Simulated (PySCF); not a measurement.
## Electronic structure of CH3O3Os (charge +1) in real space

```xyz
8

Os    0.0000    0.0044   -0.2698
O     1.4042    0.2181   -1.1774
O     0.0000    0.9027    1.1568
O    -1.4042    0.2181   -1.1774
C     0.0000   -1.9423    0.2987
H     0.0000   -2.5510   -0.6250
H     0.9157   -2.1076    0.8970
H    -0.9157   -2.1076    0.8970
```

Core potentials replace the inner electrons of Os.

Theory: RKS r2SCAN, Os def2-SVP with ECP60, O def2-SVP, C def2-SVP, H def2-SVP; non-relativistic Hamiltonian with scalar-relativistic core potentials where named; density fitting in PySCF 2.14.0.

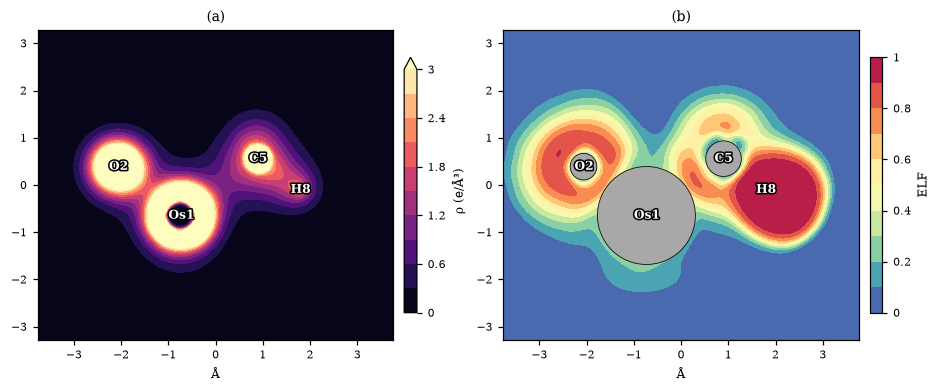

Figure 1. (a) electron density; (b) electron localisation function on the plane of atoms Os1, C5 and H8. Grey discs cover the atomic cores in the ELF map.

Q: Interpret the plot.

A: The section cuts through Os, O, C and H sites. Os–O (1.69 Å): ρ is about 2.1 e/Å³ halfway; the ELF peaks at about 0.75 in the valence shell of O, 0.5 Å from its nucleus, and drops to about 0.40 between the two atoms. C–Os (2.03 Å): ρ at the midpoint is about 1.1 e/Å³; the ELF peaks at about 0.80 in the valence shell of C, 0.8 Å from its nucleus, and is about 0.60 at the midpoint. C–H (1.11 Å): the density is about 1.9 e/Å³ at the midpoint; the ELF climbs to about 1 towards the hydrogen, as it does in any bond to H; an ordinary covalent bond to hydrogen.

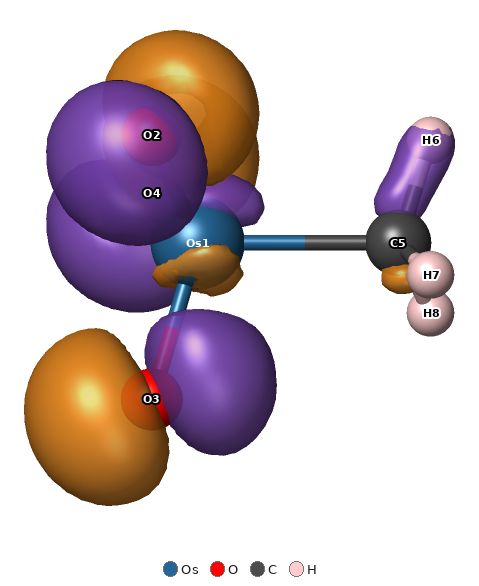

Figure 2. The HOMO−1 at ±0.1 Å⁻³ᐟ² (orange and purple are the two phases), seen from one side.

Q: What is the character of this orbital?

A: It lies mainly on O2 (about 30 %), O3 (about 30 %), O4 (about 30 %) and Os1 (about 10 %); largely a combination of lone pairs on O2, O3 and O4. It is one of a degenerate set, so its orientation is arbitrary. Its energy is −15.72 eV.

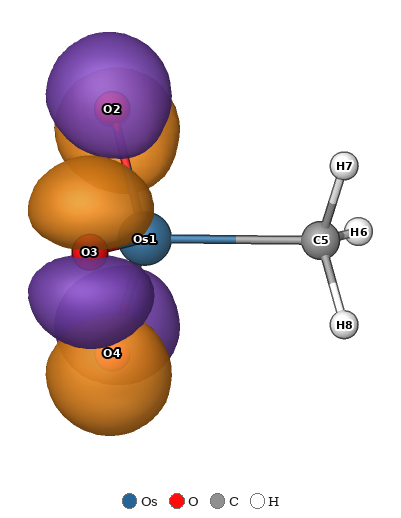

Figure 3. The HOMO at ±0.15 Å⁻³ᐟ² (orange and purple are the two phases), seen across its widest extent.

Q: What is the character of this orbital?

A: Its weight (Hirshfeld) is mainly on O2 (about 30 %), O3 (about 30 %) and O4 (about 30 %); largely a combination of lone pairs on O2, O3 and O4. Its energy is −15.55 eV.

Run time: the PySCF run behind this (8 atoms in its input) took 31 s of wall time on 2 threads of Arm Neoverse V2. The host was shared with other jobs.
